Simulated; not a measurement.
# Band structure of Ga₂SSe bilayer

Ga₂SSe bilayer, a = 3.681 Å in the plane. The plot shows bands computed with PBE (a plane-wave cutoff of 420 eV and 18 × 18 × 1 k-points). Zero is the top of the valence band.

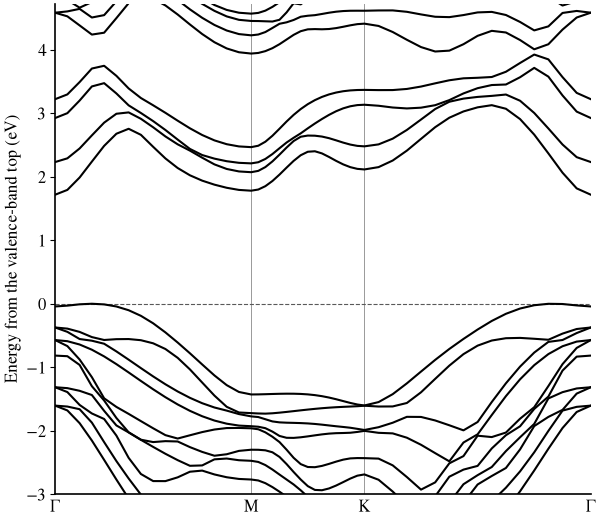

Along this path the valence-band top lies between Γ and M (about 19 % of the way from Γ) and the conduction-band bottom at Γ. The gap between them is 1.72 eV and indirect; the smallest vertical gap is 1.76 eV, at Γ. Another maximum, between Γ and K (about 19 % of the way from Γ), lies only 1 meV lower. PBE as a rule gives too small a gap, so the measured one is probably larger. The run leaves out spin–orbit coupling, which splits some of these bands by up to a few tenths of an eV.

```
point  highest filled (eV)  lowest empty (eV)  difference (eV)
    Γ                −0.04               1.72             1.76
    M                −1.43               1.78             3.21
    K                −1.60               2.11             3.72
```

Measured cost: 59 s on 4 threads of Arm Neoverse V2, shared host (SCF, bands and DOS, PBE-D3(BJ), Ga2SeS, 8 atoms, k-mesh 18×18×1, cutoff 420 eV).
